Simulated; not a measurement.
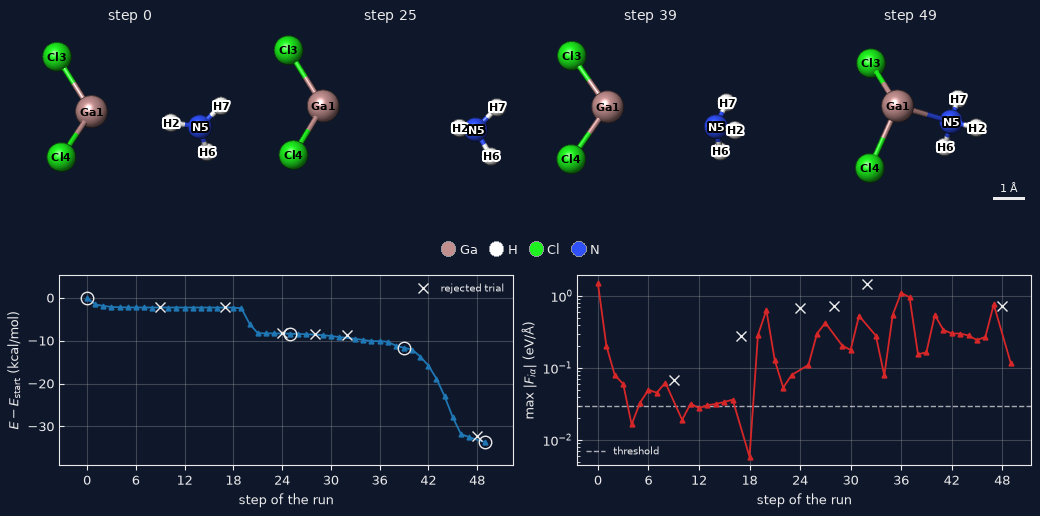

Frames of a relaxation of GaNH3Cl2 (multiplicity 2), marked on the history of the run. The picture is a ball-and-stick view, seen at a tilt.

The run was meant to prepare an end point of a later path (reaction) calculation, from a guessed geometry; whether the relaxed structure still is that end point isn't judged here.

Method: UHF/def2-SVP. Set-up: collinear spin; force threshold 0.03 eV/Å; at most 50 steps.

Describe the path.

The relaxation stopped without meeting its thresholds, so the last structure isn't shown to be converged. It used up its limit of 50 steps. H7 moves most after the best rigid fit: 1.48 Å. Largest moves by element: H 1.48 Å, Cl 1.34 Å, N 1.06 Å, Ga 0.95 Å. Some distances before and after: Ga1–N5 3.795 → 2.165 Å, Ga1–Cl3 2.172 → 2.224 Å, N5–H6 0.993 → 1.010 Å, H2–N5 1.018 → 1.009 Å. New bonds form, among them: Ga1–N5 (3.80 → 2.16 Å). Among the angles between lasting bonds that change: H6–N5–H7 121.0° → 107.7°, H2–N5–H6 119.5° → 107.6°, Cl3–Ga1–Cl4 117.4° → 113.8°. Over 43 accepted moves (49 points after the start) the energy falls by 33.7 kcal/mol. Largest force component: 1.5 eV/Å at the start, 0.12 eV/Å at the end. The line search rejected the trial steps at points 9, 17, 24, 28, 32, 48 of the run, counted from 0. The forces were under the threshold at step 4 (counted from 0), but the run went on from there. From step 0 to 25: Cl3 moves most (1.06 Å), energy −8.37 kcal/mol. From step 25 to 39: H atoms move most (1.03 Å), energy −3.29 kcal/mol. From step 39 to 49: Cl atoms move most (1.44 Å), energy −22.1 kcal/mol.

```
step  E − E(0), kcal/mol  largest force component, eV/Å      note
   0                0.00                         1.4973          
   1               -1.52                         0.2047          
   2               -1.88                         0.0796          
   3               -2.12                         0.0602          
   4               -2.19                         0.0164          
   5               -2.22                         0.0330          
   6               -2.24                         0.0498          
   7               -2.24                         0.0454          
   8               -2.25                         0.0629          
   9               -2.25                         0.0684  rejected
  10               -2.25                         0.0190          
  12               -2.26                         0.0278          
  14               -2.26                         0.0316          
  16               -2.26                         0.0363          
  18               -2.27                         0.0058          
  20               -6.06                         0.6370          
  22               -8.28                         0.0534          
  24               -8.21                         0.6783  rejected
  26               -8.42                         0.2986          
  28               -8.46                         0.7375  rejected
  31               -9.13                         0.5317          
  33               -9.55                         0.2817          
  35              -10.09                         0.5476          
  37              -10.24                         0.9615          
  39              -11.66                         0.1652          
  41              -13.70                         0.3395          
  43              -18.86                         0.3010          
  45              -27.85                         0.2441          
  47              -32.50                         0.7644          
  49              -33.72                         0.1187
```

Limits of the set-up: the start holds two separate molecules, 2.8 Å apart at their closest, whose relative position is a soft coordinate and is computed without a dispersion correction; Hartree-Fock leaves out electron correlation.

Timing: the run behind this (7 atoms in its input) lasted 72 s of wall time on 2 threads of Intel Xeon Platinum 8488C (Sapphire Rapids), with a peak memory of 0.3 GiB. The command was `dft run input.yaml --threads 2 --pin off --max-ram 3072MiB --backend cpu --events-out ev --progress --plain --runs-dir out`. The host was shared with other jobs. The program was a development build.
